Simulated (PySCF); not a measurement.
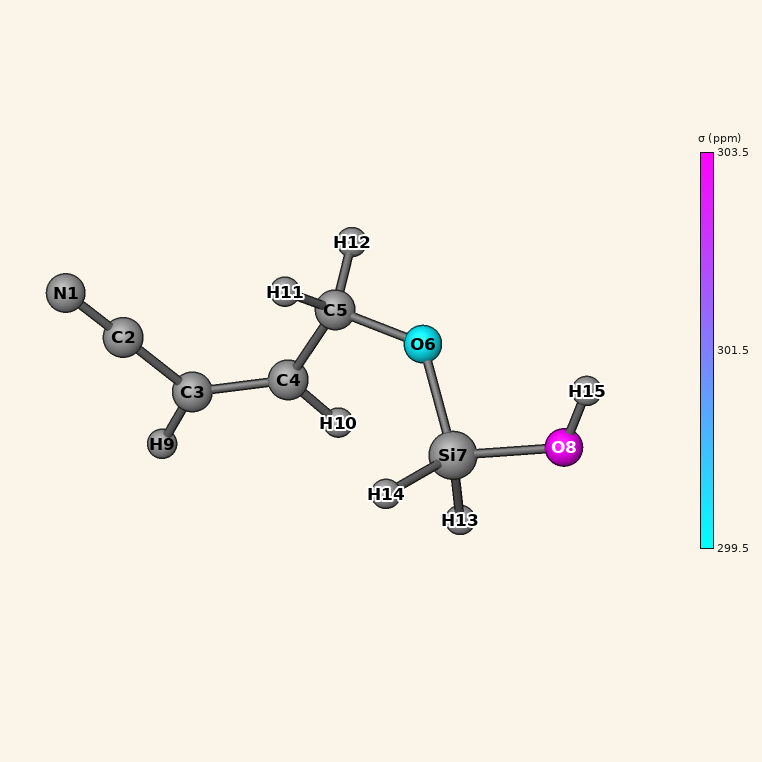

Atoms are coloured by their isotropic NMR shieldings (O only, the others grey). Geometry: an image of a reaction path computed with GFN2-xTB, not a minimum. Level of theory: GIAO PBE0/pcSseg-1 NMR shielding, non-relativistic, gas phase (PySCF 2.14.0).

List the isotropic NMR shieldings of the O atoms.

| atom | σ (ppm) |
| --- | --- |
| O6 | 299.7 |
| O8 | 303.4 |

The PBE0/pcSseg-1 NMR shielding run behind this (15 atoms in its input) took 21 s of wall time on one thread of Arm Neoverse V1, with a peak memory of 0.83 GiB. The host was shared with other jobs.
